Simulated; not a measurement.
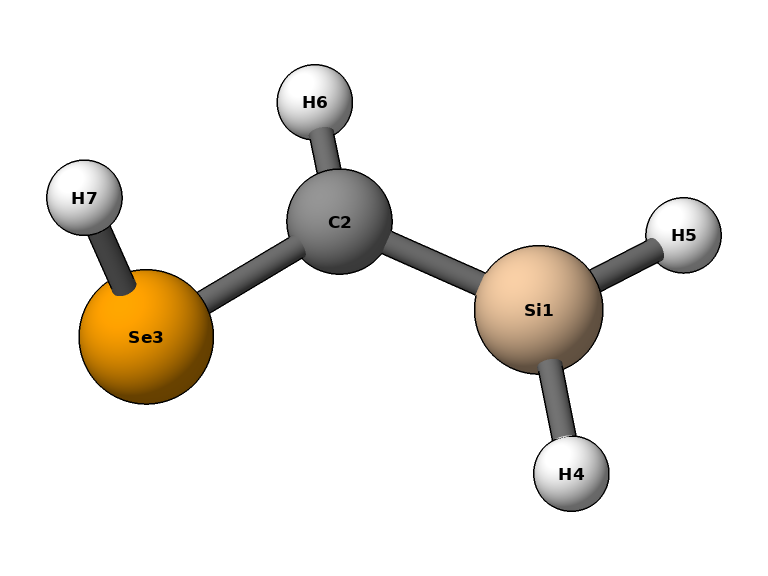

The questions are on Mulliken charges. The geometry was computed by an optimisation with PBE0-D4/def2-TZVP. No frequency run is at hand to confirm it as a minimum. Properties computed with RKS PBE0-D4/def2-TZVP.

List the Mulliken charges.

```json
{"atom": "Si1", "value (e)": "0.15"}
{"atom": "C2", "value (e)": "−0.36"}
{"atom": "Se3", "value (e)": "−0.10"}
{"atom": "H4", "value (e)": "0.02"}
{"atom": "H5", "value (e)": "0.01"}
{"atom": "H6", "value (e)": "0.16"}
{"atom": "H7", "value (e)": "0.11"}
```

Mulliken values depend strongly on the basis set and can even reverse the polarity of a bond.

Timing: the PBE0-D4/def2-TZVP run behind this (7 atoms in its input) took 40 s of wall time on 2 threads of Arm Neoverse V1. The host was shared, so the time is rough. The program was a development build.
